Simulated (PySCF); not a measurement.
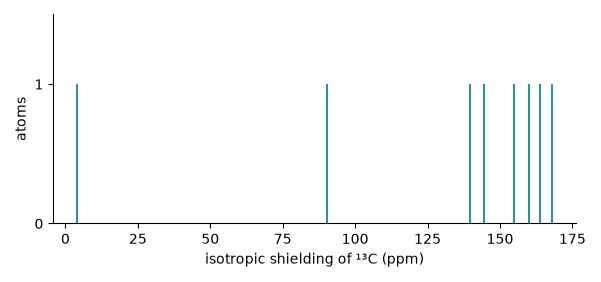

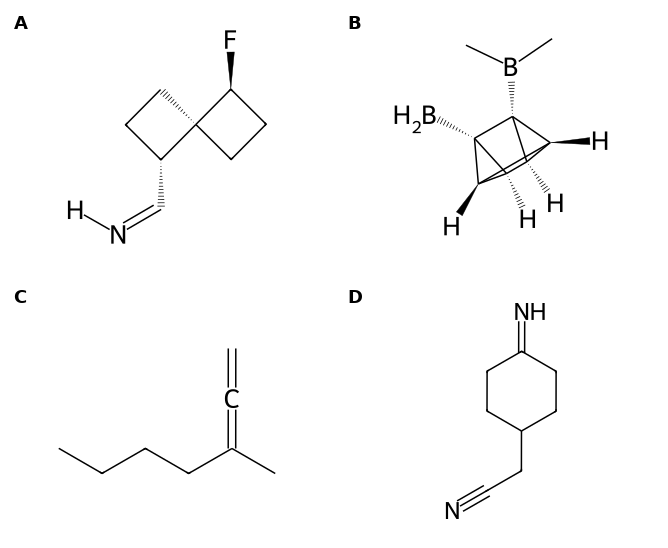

The sticks are computed shieldings of one of the molecules, for one fixed geometry (GFN2-xTB) with near-equal lines merged to their mean. Low shielding means a high chemical shift. Method: GIAO PBE0/pcSseg-1 NMR shielding, non-relativistic, gas phase (PySCF 2.14.0).

Question: Match the spectrum to a structure.

Answer: A, `[H]/N=C\[C@@H]1CC[C@]12CC[C@@H]2F`. Its 8 C atoms give lines at 4.0, 90.3, 139.5, 144.5, 154.9, 159.9, 163.9, 167.9 ppm.

The geometry is semi-empirical. Around B such bond lengths and angles can be off by a tenth of an ångström or more and by several degrees, and values that hang on the shape move with them.

Run times: 4 timed runs behind this (PBE0/pcSseg-1 NMR shielding; inputs of 22 atoms) took 34 to 58 s of wall time each, on one thread (processor not recorded).
